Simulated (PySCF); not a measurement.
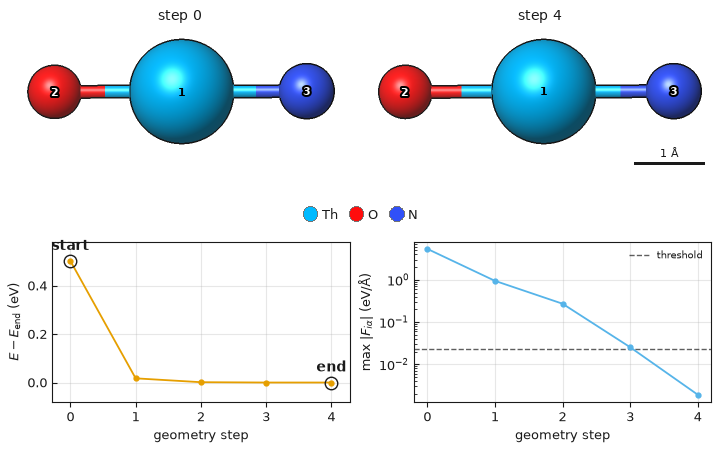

First and last geometry of a relaxation of ThNO (charge −1), with the history of the run. The picture is a ball-and-stick view, seen face on.

Level of theory: RKS PBE0, Th Stuttgart RSC 1997 with ECP60, O def2-SVP, N def2-SVP; non-relativistic Hamiltonian with scalar-relativistic core potentials; density fitting (PySCF 2.14.0).

The input:
```
mol = gto.M(atom='''
Th     0.00000    -0.00000    -0.01554
O      0.00000     0.00000     1.80926
N      0.00000    -0.00000    -1.80904''',
    basis={'Th': 'Stuttgart RSC 1997', 'O': 'def2-SVP', 'N': 'def2-SVP'},
    ecp={'Th': 'Stuttgart RSC 1997'},
    charge=-1, spin=0)
mf = dft.RKS(mol, xc='PBE0')
mf.grids.atom_grid = (50, 194)  # f atoms: at least (60, 302), unpruned
mf = mf.density_fit()  # Th AutoAux, O def2-universal-JKFIT, N def2-universal-JKFIT
mf.conv_tol = 1e-08; mf.max_cycle = 55
mf.kernel(dm0)
# quasi-Newton relaxation in Cartesian coordinates to a largest gradient under 0.00045 Eh/bohr, steps kept in the point group
```

Launched with:
```bash
OMP_NUM_THREADS=2 python run.py
```

Q: Read the history and describe the run.

A: It converged. O2 moves most after the best rigid fit: 0.13 Å. By element the largest moves are O 0.13 Å, N 0.10 Å, Th 0.03 Å. Some distances before and after: Th1–O2 1.825 → 1.988 Å, Th1–N3 1.793 → 1.863 Å. Over 4 geometry steps the energy falls by 0.502 eV. The largest force component goes from 5.4 to 0.0019 eV/Å. The run took 31 s on 2 threads of Intel(R) Xeon(R) Platinum 8259CL CPU @ 2.50GHz (Skylake/Cascade Lake) (shared host), peak memory 0.61 GiB.

Limits of the set-up: the basis has no diffuse functions, which an anion needs.
